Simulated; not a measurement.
**Quasi-harmonic thermodynamics of Yb (Fm-3m)**

How much does Yb expand with temperature?

Program: an electronic-structure code. Level of theory: DFT PBEsol, scalar-relativistic, plane waves, PAW, in the first sound run; inputs show where later runs differ. Results are calculated unless marked as measured.

## (1) The starting structure

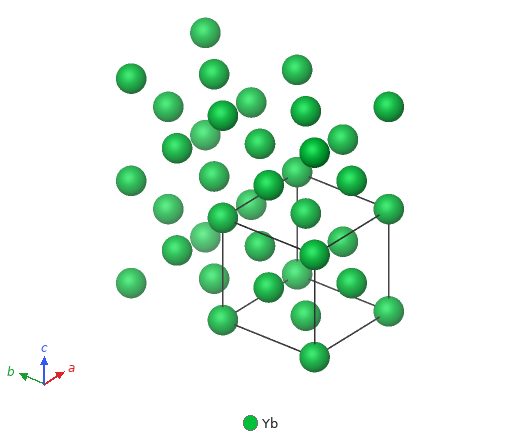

The starting structure, seen from a free direction (ytterbium green). 1×2×2 cells are drawn. This picture shows the conventional cell, with its axes. Some periodic images of atoms are drawn too.

## (2) A first coarse run

Before spending time, one coarse run tells the gap and the pressure of the starting cell.

Input file input.yaml:

```yaml
crystal:
  lattice:
    - [0.0, 2.7431, 2.7431]
    - [2.7431, 0.0, 2.7431]
    - [2.7431, 2.7431, 0.0]
  atoms:
    - { symbol: Yb, position: [0.0, 0.0, 0.0] }
kpoints:
  mp_grid: { grid: [6, 6, 6] }
hamiltonian:
  xc: pbesol
scf:
  occupations: { method: gaussian, width: 0.1 }
  lower_state_search: "off"
output:
  forces: true
  stress: true
  eigenvalues: true
```

Started as:

```sh
> dft run input.yaml --threads 8 --pin off --max-ram 16384MiB --backend cpu --events-out ev --progress --plain --runs-dir out
```

Numbers of over 12 decimals in the logs are rounded to 6 here.

The log of the run:

```text
Engine: dft, aarch64-unknown-linux-gnu
Pseudopotentials: kind: paw
Pseudopotential: Yb, paw, valence charge 24, recommended cutoff 420 eV (normal), Yb.paw
Functional definition: PBEsol
  exchange = pbesol_x
  correlation = pbesol_c
Crystal: 1 atoms, lattice volume = 41.281 Å³
Basis set: ecut = 420 eV, 869 PW (Γ), exchange–correlation on 54×54×54 points (8 copies of the dense FFT grid, shifted against one another)
Bands: 16, of which v1, the nominal top of the filled ones, is band 12 counted from 1 (11 counted from 0)
Symmetry: 48 space group operations
Space group: Fm-3m (ITA 225), of the structure as read, at distance tolerance 3.5e-5 Å
k-points: 16 of 216
Non-local potential: Yb, projectors of the file, l = 0: 3, l = 1: 2, l = 2: 2, l = 3: 3
PAW form: soft (Blöchl's): semilocal exchange-correlation on the pseudo side does not see the compensation charge
PAW frozen core: Yb, regenerated for the run's functional, and the local potential with it (the file was generated under x = pbe(κ = 0.804, μ = 0.219515), c = pbe(β = 0.066725))
PAW one-centre angular grid: Yb, 590 points (default); XC on 64 Gauss nodes
Initial density: superposition of atomic densities (neutral atoms: chi_scale 0, normalization atom), corrected by the library's trained network
Initial wavefunctions: pseudopotential atomic-orbital guess
Functional: x = pbesol(κ = 0.804, μ = 0.123457), c = pbesol(β = 0.046)
SCF iter   1: F=—  HF=-13676.392056 eV  |F-HF|=—  |Δ(HF+E_count)|=         —  Δρ=9.29e-3  dr2=3.24e-2  ethr=1.77e-3  ⟨swp⟩=5.4  Hψ=1214  notcnv=0
preconditioner: auto → none  [insulator: Δε(μ)=0.146 eV  Ē_g=9.690 eV  σ=0.100 eV  W_gap=0.70  n_scr=14 (ndim 8)  ℏωp=27.1 eV  f_vac=0.000  D(μ)=1.52/eV (n_scr^D=14)  ε∞_Penn≈8.8]
SCF iter   2: F=—  HF=-13676.382597 eV  |F-HF|=—  |Δ(HF+E_count)|=   9.46e-3  Δρ=2.84e-3  dr2=3.21e-3  ethr=1.35e-4  ⟨swp⟩=2.1  Hψ=600  notcnv=0
SCF iter   3: F=—  HF=-13676.381453 eV  |F-HF|=—  |Δ(HF+E_count)|=   1.14e-3  Δρ=8.04e-4  dr2=2.20e-4  ethr=1.34e-5  ⟨swp⟩=2.1  Hψ=412  notcnv=0
SCF iter   4: F=—  HF=-13676.381372 eV  |F-HF|=—  |Δ(HF+E_count)|=   8.02e-5  Δρ=1.19e-4  dr2=4.92e-6  ethr=9.17e-7  ⟨swp⟩=1.8  Hψ=295  notcnv=0
SCF iter   5: F=—  HF=-13676.381370 eV  |F-HF|=—  |Δ(HF+E_count)|=   2.40e-6  Δρ=3.87e-5  dr2=5.92e-7  ethr=2.05e-8  ⟨swp⟩=2.2  Hψ=455  notcnv=0
SCF iter   6: F=—  HF=-13676.381370 eV  |F-HF|=—  |Δ(HF+E_count)|=   1.13e-7  Δρ=1.47e-5  dr2=8.63e-8  ethr=4.17e-10  ⟨swp⟩=9.1  Hψ=1761  notcnv=0
SCF iter   7: F=-13676.381370 eV  HF=-13676.381370 eV  |F-HF|=2.71e-9  |Δ(HF+E_count)|=   6.31e-8  Δρ=2.80e-6  dr2=2.66e-9  ethr=3.60e-10  ⟨swp⟩=5.6  Hψ=1099  notcnv=0
SCF 1 converged in 7 iterations: F = -13676.381370 eV  dr2 = 2.66e-9
  greatest PAW one-centre occupation: 0.997 electrons in one spin orbital (limit 2), on the Yb atom at site 0 (counted from 0), in its partial waves of l = 0
SCF converged after 7 iterations
Free energy (F): -13676.381370 eV
Harris-Foulkes:  -13676.381370 eV  (|F-HF|=2.71e-9)
Internal energy: -13676.371690 eV  (E = F + TS)
E sigma→0 (E₀):  -13676.376530 eV
Entropy (-TS):   -0.009680 eV (-9.680 meV/atom)
Fermi energy:    8.898187 eV
--- Per-component energies (eV) ---
  E_band       = -42.126132
  E_kinetic    = 350.817290
  E_local      = -6582.897623  (includes V_loc(G=0)·N_el)
  E_nonlocal   = 559.744881
  E_hartree    = 2859.852759
  E_xc         = -159.799261
  E_vxc        = -199.756425  (∫ρ·V_xc dr)
  E_paw        = -7239.455405  (= ΣΔE_a)
  E_vpaw       = 110.265767  (= ΣTr[D̂ρ^β])
  E_aug_tail   = 0.000002  (compensation charges beyond the density's cutoff)
  E_ewald      = -3465.763528
  E_core_change = 1.129194  (= ΣΔE_core)
  E_smearing   = -0.009680  (= −TS)
  E_closure    = -0.000000  (closes the sum)
  Σ components = -13676.381370   (vs F -13676.381370, Δ=0.00e0)
--- Forces (eV/Å), atoms counted from 1 ---
  atom   1  Yb     0.00000000    -0.00000000     0.00000000
  max |Σ_I F_I| component: 1.03e-32 eV/Å
--- Stress (GPa, compression-positive) ---
       -3.293935       0.000000       0.000000
        0.000000      -3.293935       0.000000
        0.000000       0.000000      -3.293935
  P = ⅓ Tr σ = -3.2939 GPa (-32.939 kbar)
--- Band table (eV; the first three rows and the last of 16) ---
  k-point 0: bands = [... 8 lower, 8.5525, 8.6298, 8.6298, 8.6298, 11.6684, 11.6684, 11.6684, 13.5194]
  k-point 1: bands = [... 8 lower, 8.5637, 8.6065, 8.6065, 8.6305, 10.9928, 11.8762, 11.8762, 13.3185]
  k-point 2: bands = [... 8 lower, 8.5614, 8.5989, 8.5989, 8.6319, 9.8433, 11.7059, 11.7059, 13.9896]
  k-point 15: bands = [... 8 lower, 8.5580, 8.5841, 8.5951, 8.7552, 9.4234, 9.9161, 11.9986, 15.0775]
```

Wall time 0.98 s (8 threads of Arm Neoverse V1, shared host); peak memory 0.31 GiB; 1.9 s of CPU time.

The column dr2 measures how far the density is from self-consistency, as an energy; F and HF (Harris–Foulkes) agree once it is small.

Numbers from this step:

```
pressure          : -3.294 GPa
volume per atom   : 41.28 Å³/atom
gap on the k-mesh : 0.1122 eV
```

The start is under -3.3 GPa at this level and looks like an insulator or semiconductor on this mesh.

## (3) Relaxation

The vibrations must be taken about the equilibrium of this functional, not about the starting cell, so the structure is relaxed.

input.yaml, the sections that differ from step 2:

```yaml
kpoints:
  mp_grid: { grid: [12, 12, 12] }
scf:
  occupations: { method: gaussian, width: 0.01 }
  lower_state_search: "off"
relax:
  adjacent_minimum: "off"
  f_tol: 0.005
  max_steps: 80
  cell: { stress_tol: 0.05 }
# crystal, hamiltonian, output: as in step 2
```

The log of the run:

```text
[...]
Crystal: 1 atoms, lattice volume = 41.281 Å³
Basis set: ecut = 420 eV, 869 PW (Γ), exchange–correlation on 54×54×54 points (8 copies of the dense FFT grid, shifted against one another)
Bands: 16, of which v1, the nominal top of the filled ones, is band 12 counted from 1 (11 counted from 0)
Symmetry: 48 space group operations
[...]
k-points: 72 of 1728
[...]
SCF iter   1: F=—  HF=-13676.410469 eV  |F-HF|=—  |Δ(HF+E_count)|=         —  Δρ=1.09e-2  dr2=4.18e-2  ethr=1.77e-3  ⟨swp⟩=5.1  Hψ=5970  notcnv=0
[...]
SCF iter   7: F=-13676.398279 eV  HF=-13676.398279 eV  |F-HF|=6.94e-9  |Δ(HF+E_count)|=   2.20e-8  Δρ=3.85e-6  dr2=4.99e-9  ethr=1.18e-10  ⟨swp⟩=5.0  Hψ=4592  notcnv=0
SCF 1 converged in 7 iterations: F = -13676.398279 eV  dr2 = 4.99e-9
[...]
relax step   1: F+E_penalty+E_count = -13676.39827859 eV  Δ(F+E_penalty+E_count) = +0.000e0 eV  max|allowed force component| = 0.000e0 eV/Å  Δτ_max = 0.0000 Å  P = -3.388 GPa  Ω = 41.281 Å³  (7 SCF iters, dr2 threshold 1.00e-7 eV, accepted)
Crystal: 1 atoms, lattice volume = 37.849 Å³
Basis set: ecut = 420 eV, 725 PW (Γ), exchange–correlation on 54×54×54 points (8 copies of the dense FFT grid, shifted against one another)
[...]
iter 1 solved again at ethr=3.18e-4 eV; its pass at ethr=3.10e-3 eV (dr2=7.64e-2 eV) is discarded
[...]
SCF iter   7: F=-13676.462827 eV  HF=-13676.462827 eV  |F-HF|=6.11e-9  |Δ(HF+E_count)|=   4.25e-8  Δρ=2.93e-6  dr2=2.83e-9  ethr=4.17e-10  ⟨swp⟩=5.8  Hψ=5231  notcnv=0
SCF 2 converged in 7 iterations: F = -13676.462827 eV  dr2 = 2.83e-9
relax step   2: F+E_penalty+E_count = -13676.46282709 eV  Δ(F+E_penalty+E_count) = -6.455e-2 eV  max|allowed force component| = 0.000e0 eV/Å  Δτ_max = 0.0000 Å  P = -2.457 GPa  Ω = 37.849 Å³  energy of the carried Pulay correction = +1.127e-3 eV  (7 SCF iters, dr2 threshold 1.00e-7 eV, accepted)
Crystal: 1 atoms, lattice volume = 32.432 Å³
Basis set: ecut = 420 eV, 609 PW (Γ), exchange–correlation on 54×54×54 points (8 copies of the dense FFT grid, shifted against one another)
[...]
SCF iter   8: F=-13676.507535 eV  HF=-13676.507535 eV  |F-HF|=1.21e-8  |Δ(HF+E_count)|=   3.22e-8  Δρ=7.95e-7  dr2=1.10e-10  ethr=4.44e-11  ⟨swp⟩=5.1  Hψ=4622  notcnv=0
SCF 3 converged in 8 iterations: F = -13676.507535 eV  dr2 = 1.10e-10
relax step   3: F+E_penalty+E_count = -13676.50753455 eV  Δ(F+E_penalty+E_count) = -4.471e-2 eV  max|allowed force component| = 0.000e0 eV/Å  Δτ_max = 0.0000 Å  P = +0.253 GPa  Ω = 32.432 Å³  energy of the carried Pulay correction = +3.301e-3 eV  (8 SCF iters, dr2 threshold 1.00e-7 eV, accepted)
[...]
relax step   4: F+E_penalty+E_count = -13676.50766554 eV  Δ(F+E_penalty+E_count) = -1.310e-4 eV  max|allowed force component| = 0.000e0 eV/Å  Δτ_max = 0.0000 Å  P = -0.027 GPa  Ω = 32.870 Å³  energy of the carried Pulay correction = +3.103e-3 eV  (6 SCF iters, dr2 threshold 1.00e-7 eV, accepted)
[...]
relax step   5: F+E_penalty+E_count = -13676.50632868 eV  Δ(F+E_penalty+E_count) = +1.337e-3 eV  max|allowed force component| = 0.000e0 eV/Å  Δτ_max = 0.0000 Å  P = -0.095 GPa  Ω = 32.870 Å³  stress off target by 9.48e-2 GPa  SCF on the basis re-selected at this cell (its energy is not comparable with the rows above)  (6 SCF iters)
[...]
relax step   6: F+E_penalty+E_count = -13676.50641385 eV  Δ(F+E_penalty+E_count) = -8.517e-5 eV  max|allowed force component| = 0.000e0 eV/Å  Δτ_max = 0.0000 Å  P = +0.009 GPa  Ω = 32.720 Å³  energy of the carried Pulay correction = +4.488e-5 eV  (6 SCF iters, dr2 threshold 2.25e-8 eV, accepted)
Basis set: ecut = 420 eV, 609 PW (Γ), exchange–correlation on 48×48×48 points (8 copies of the dense FFT grid, shifted against one another)
[...]
SCF iter   1: F=—  HF=-13676.506368 eV  |F-HF|=—  |Δ(HF+E_count)|=         —  Δρ=5.28e-6  dr2=1.22e-9  ethr=4.48e-8  ⟨swp⟩=5.4  Hψ=11179  notcnv=0
eigensolver tolerance schedule: the retry pair's looser diagonalisation over-reported the residual by 8790.10 of it (diagonalisation noise at 0.15 of the residual, at the tolerance the schedule requests for it); recorded, not acted on — ethr = c·dr2/N_el stays at c = 1.0e-1
[...]
SCF iter   2: F=—  HF=-13676.506366 eV  |F-HF|=—  |Δ(HF+E_count)|=   1.32e-6  Δρ=3.74e-6  dr2=1.96e-9  ethr=5.10e-12  ⟨swp⟩=4.1  Hψ=3429  notcnv=0
[...]
SCF iter   9: F=-13676.506366 eV  HF=-13676.506366 eV  |F-HF|=1.82e-12  |Δ(HF+E_count)|=  5.46e-12  Δρ=5.06e-10  dr2=5.14e-17  ethr=1.00e-12  ⟨swp⟩=3.9  Hψ=4676  notcnv=0
SCF 7 converged in 9 iterations: F = -13676.506366 eV  dr2 = 5.14e-17
relax step   7: F+E_penalty+E_count = -13676.50636636 eV  Δ(F+E_penalty+E_count) = +4.748e-5 eV  max|allowed force component| = 0.000e0 eV/Å  Δτ_max = 0.0000 Å  P = +0.008 GPa  Ω = 32.720 Å³  stress off target by 7.70e-3 GPa  SCF on the basis re-selected at this cell (its energy is not comparable with the rows above)  (9 SCF iters)
[...]
SCF converged after 9 iterations
Free energy (F): -13676.506366 eV
[...]
Internal energy: -13676.506325 eV  (E = F + TS)
E sigma→0 (E₀):  -13676.506345 eV
Entropy (-TS):   -0.000042 eV (-0.042 meV/atom)
Fermi energy:    11.739293 eV
[...]
--- Stress (GPa, compression-positive) ---
        0.007699      -0.000000      -0.000000
       -0.000000       0.007699      -0.000000
       -0.000000       0.000000       0.007699
  P = ⅓ Tr σ = 0.0077 GPa (0.077 kbar)
--- Band table (eV; the first three rows and the last of 72) ---
  k-point 0: bands = [... 8 lower, 11.3124, 11.4325, 11.4325, 11.4325, 14.6578, 14.6578, 14.6578, 17.0112]
  k-point 1: bands = [... 8 lower, 11.3169, 11.4212, 11.4212, 11.4328, 14.4283, 14.7502, 14.7502, 16.8989]
  k-point 2: bands = [... 8 lower, 11.3292, 11.3946, 11.3946, 11.4335, 13.8934, 14.9290, 14.9290, 16.7450]
  k-point 71: bands = [... 8 lower, 11.3403, 11.3403, 11.3759, 11.6957, 12.5846, 12.5846, 14.8468, 19.2829]
--- Relaxed structure (5 steps of the walk, 5 accepted, 2 SCFs on fresh bases) ---
  F+E_penalty+E_count = -13676.50636636 eV   max|allowed force component| = 0.000e0 eV/Å   (the final SCF, on the basis selected at the relaxed cell)
  cell:  # Å, volume = 32.7202 Å³
    - [0, 2.538606, 2.538606]
    - [2.538606, 0, 2.538606]
    - [2.538606, 2.538606, 0]
  atoms:
    - { symbol: Yb, position: [0.0, 0.0, 0.0] }
```

Elapsed: 3.6 s, on 8 threads; peak memory 0.39 GiB; 22 s of CPU time.

Step by step:

```
step  energy less that of the first step (eV)  largest force component (eV/Å)  pressure (GPa)  volume (Å³)
   1                                   0.0000                          0.0000           -3.39        41.28
   2                                  -0.0645                          0.0000           -2.46        37.85
   3                                  -0.1093                          0.0000            0.25        32.43
   4                                  -0.1094                          0.0000           -0.03        32.87
  5*                                  -0.1081                          0.0000           -0.09        32.87
   6                                  -0.1081                          0.0000            0.01        32.72
  7*                                  -0.1081                          0.0000            0.01        32.72
```

Relaxation steps marked * repeat the geometry before them on a plane-wave basis chosen anew for their cell, so energy and pressure can jump there.

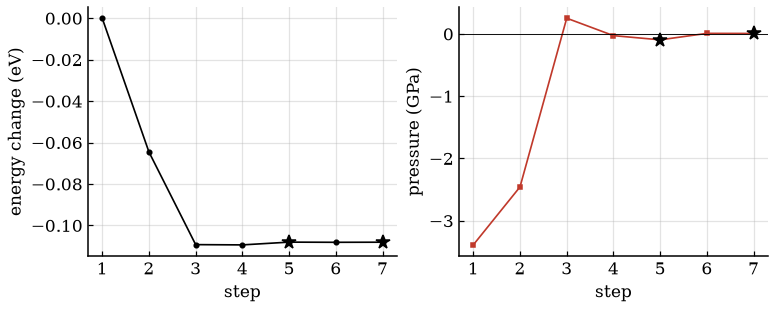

Energy and pressure along the relaxation. Stars mark steps on a basis chosen anew.

```
conventional cell, symmetrised  before  after   change
                         a (Å)   5.486  5.077   -7.5 %
                         b (Å)   5.486  5.077   -7.5 %
                         c (Å)   5.486  5.077   -7.5 %
              volume (Å³/atom)   41.28  32.72  -20.7 %
```

The relaxed structure:

```xyz
1
Lattice="0.0000 2.5386 2.5386 2.5386 0.0000 2.5386 2.5386 2.5386 0.0000" Properties=species:S:1:pos:R:3 pbc="T T T"
Yb    0.0000    0.0000    0.0000
```

Numbers from this step:

| Quantity | Value |
| --- | --- |
| pressure | 0.007699 GPa |
| volume per atom | 32.72 Å³/atom |
| gap on the k-mesh | 0 eV |

The relaxation ends with a pressure of 0.01 GPa.

(Part 1 of 6 ends here.)

[Logs are printed without paths, hosts, clocks, repeated set-up lines and the standing remarks that a program may print on its own settings, such as how far it seeks lower states.]

[Hosts, paths, dates, database ids (printed as entryN), source tags and the programs' standing remarks are cut or masked in the printed files.]

[A step with changed settings may run another functional than the one named; its input shows which.]
